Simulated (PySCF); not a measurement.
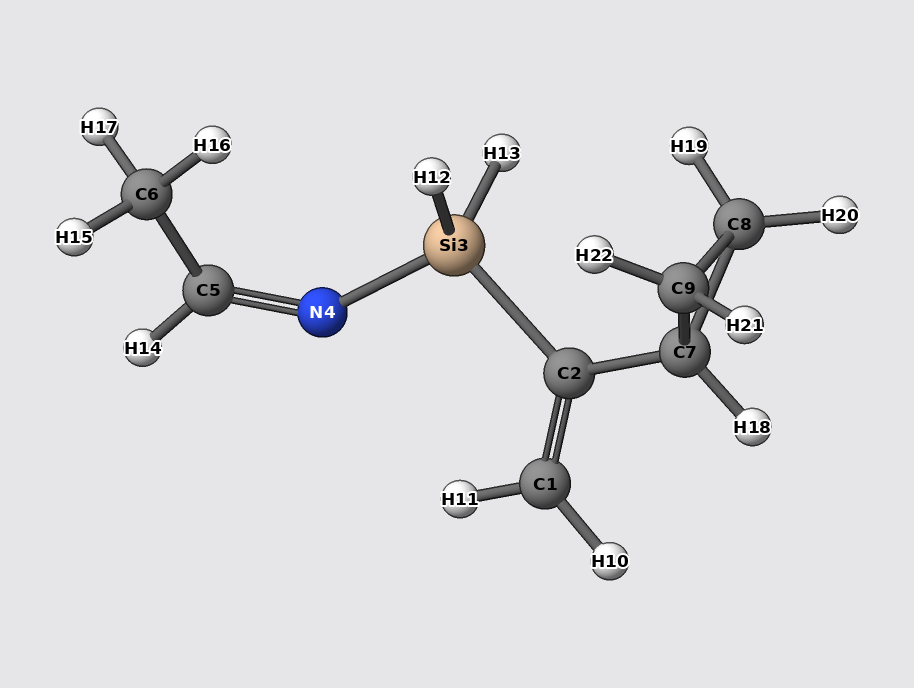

The questions are on isotropic NMR shieldings of the H atoms. The geometry was computed by an optimisation with PBE0-D3(BJ)/def2-SVP. No frequency run is at hand to confirm it as a minimum. Properties computed with GIAO PBE0/pcSseg-1 NMR shielding, non-relativistic, IEF-PCM acetonitrile (PySCF 2.14.0).

### Which H atom is the most shielded (lowest chemical shift)?

H19 (30.54 ppm).

### Which H atom is the least shielded (highest chemical shift)?

H14 (22.44 ppm).

### How wide is the range of H shifts?

8.10 ppm.

List the isotropic NMR shieldings of the H atoms.

```tsv
atom	σ (ppm)
H10	24.80
H11	24.86
H12	26.17
H13	26.44
H14	22.44
H15	28.98
H16	29.10
H17	29.06
H18	29.52
H19	30.54
H20	30.30
H21	30.38
H22	30.47
```

The PBE0/pcSseg-1 NMR shielding run behind this (22 atoms in its input) took 37 s on one thread of Arm Neoverse V2, with a peak memory of 1.3 GiB. The host was shared with other jobs, which can slow a run.
